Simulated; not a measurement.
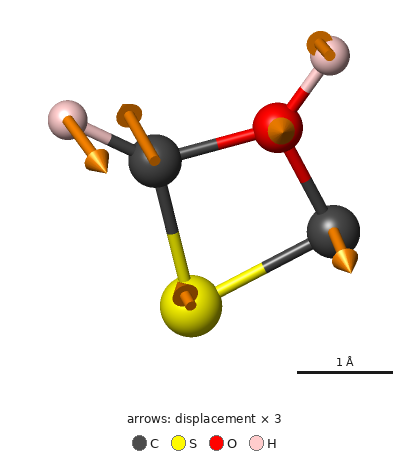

This is a relaxation of C₂H₂OS. The starting structure is drawn; orange arrows show the displacements, 3 times their true length. The two geometries are superimposed by the best rigid fit.

A ball-and-stick model, seen at a tilt.



The calculation used RKS PBE-D4/def2-SVP.

Input
```yaml
crystal:
  periodic: [false, false, false]
  atoms:
    - {symbol: C, position_ang: [-0.046095, -1.102461, -0.885314]}
    - {symbol: C, position_ang: [0.175609, 0.315292, 0.683130]}
    - {symbol: S, position_ang: [0.606291, -1.375126, 0.653663]}
    - {symbol: O, position_ang: [-0.274267, 0.218709, -0.575035]}
    - {symbol: H, position_ang: [-0.677095, 0.800653, -1.238338]}
    - {symbol: H, position_ang: [0.261144, 1.077066, 1.436959]}
basis:
  gaussian: {orbitals: def2-SVP}
hamiltonian: {xc: pbe, dispersion: d4}
relax: {f_tol: 0.03, max_steps: 250}
```

Run as
```bash
dft run in.yaml --threads 2 --pin off --events-out ev --progress --plain --max-ram 4352MiB
```

### Describe the change and its energy.

Over 14 accepted moves (17 points after the start) the energy falls by 0.979 eV. Largest force component: 3.8 eV/Å at the start, 0.022 eV/Å at the end. The line search rejected the trial steps at points 4, 12, 14 of the run, counted from 0. The atom that moves furthest after the best rigid fit is C2 (0.40 Å). Largest moves by element: C 0.40 Å, H 0.32 Å, O 0.24 Å, S 0.14 Å. Among the contacts that change: C2–O4 1.340 → 1.514 Å, C1–O4 1.376 → 1.525 Å, C1–S3 1.694 → 1.740 Å, C2–S3 1.745 → 1.783 Å. Bond angles that change, for instance: O4–C2–H6 137.4° → 107.5°, C2–O4–H5 137.6° → 117.6°, S3–C2–H6 132.7° → 115.2°.

The run behind this (6 atoms in its input) took 21 s on 2 threads of Arm Neoverse V1. The host was shared with other jobs. The program was a development build.
